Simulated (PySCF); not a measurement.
**Run report: Ne⁺, atomic calculation**

System: Ne⁺, configuration 1s2 2s1 2p5 3s1, multiplicity 4.
Method: unrestricted PBE0, dyall-av3z, spin-free X2C-1e, Gaussian nucleus (PySCF).

**Input**
```python
from pyscf import gto, scf, dft, mp, cc
import basis_set_exchange as bse
mol = gto.M(atom="Ne 0 0 0", charge=1, spin=3, symmetry="D2h",
            basis=gto.basis.parse(bse.get_basis("dyall-av3z", elements=["Ne"], fmt="nwchem")),
            nucmod="G")
mf = dft.UKS(mol, xc="PBE0").sfx2c1e()
mf.irrep_nelec = {'Ag': (3, 1), 'B1u': (1, 1), 'B2u': (1, 1), 'B3u': (1, 0)}
mf.kernel()
```

The script is an equivalent of what the driver set up; the driver started from orbitals of its own, so the log can be shorter than this script's would be, and it computed the properties (radii, ⟨L²⟩, response) afterwards. It held the occupations shell by shell, which the script's counts by irreducible representation don't always enforce.

**Output (extracts)**
```
damping factor = 0
level_shift factor = 0
DIIS = <class 'pyscf.scf.diis.CDIIS'>
diis_start_cycle = 1
diis_space = 10
diis_damp = 0
SCF conv_tol = 1e-09
SCF conv_tol_grad = None
number electrons alpha = 6  beta = 3
XC functionals = PBE0
    C. Adamo and V. Barone.,  J. Chem. Phys. 110, 6158 (1999)
    M. Ernzerhof and G. E. Scuseria.,  J. Chem. Phys. 110, 5029 (1999)
cycle= 1 E= -126.346001906491  delta_E= -0.00553  |g|= 0.0141  |ddm|= 0.081
cycle= 2 E= -126.346043275294  delta_E= -4.14e-05  |g|= 0.00327  |ddm|= 0.0202
cycle= 3 E= -126.346045373713  delta_E= -2.1e-06  |g|= 0.00127  |ddm|= 0.00538
cycle= 4 E= -126.346045669448  delta_E= -2.96e-07  |g|= 8.44e-05  |ddm|= 0.000771
cycle= 5 E= -126.346045671655  delta_E= -2.21e-09  |g|= 6.37e-06  |ddm|= 0.000204
cycle= 6 E= -126.346045671664  delta_E= -8.14e-12  |g|= 2.56e-07  |ddm|= 4.54e-06
converged SCF energy = -126.346045671664  <S^2> = 3.7511851  2S+1 = 4.0005925
```

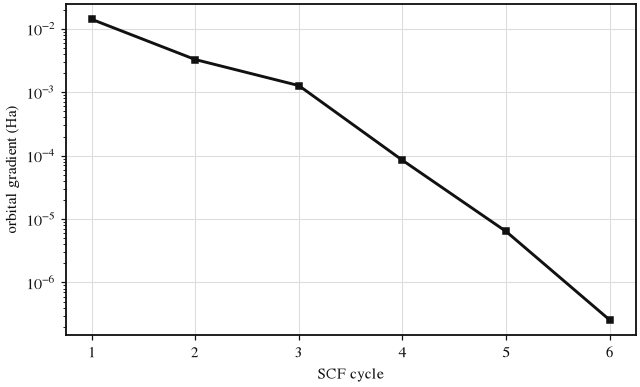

Fig. 1: Convergence: orbital gradient against the SCF cycle. The residual falls at every step. It goes from 0.014 to 2.6×10⁻⁷ in 6 steps.

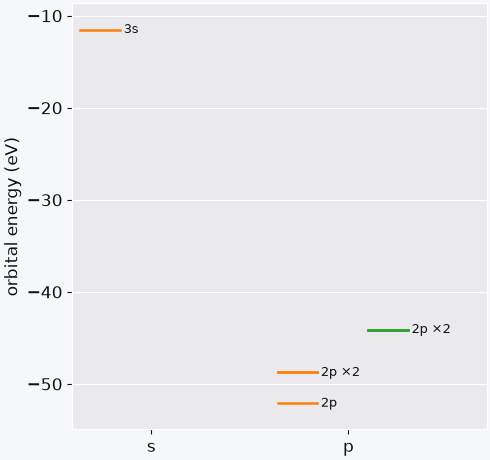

Fig. 2: Orbital energies of the mean field, from the top down to −52.1 eV, by angular momentum, α spin at the left of each column and β at the right; ×n counts the orbitals under one label. Empty levels that the record names by l alone aren't drawn. The highest filled orbital is 3s α at −11.5 eV, the lowest empty one s β at −61.7 eV.

**Key numbers**

```tsv
quantity	value
outcome	converged
total energy	−126.346046 hartree
⟨S²⟩	3.751
⟨L²⟩	2.00
SCF iterations	6
hardware	1 CPU thread, shared host
CPU time	7.7 s (integrals apart)
```

**Notes**

The driver held the occupations shell by shell, and empty s levels lie below the filled 2p. This is not the ground configuration of the species. To bear in mind: unstable response matrix: no polarizability.
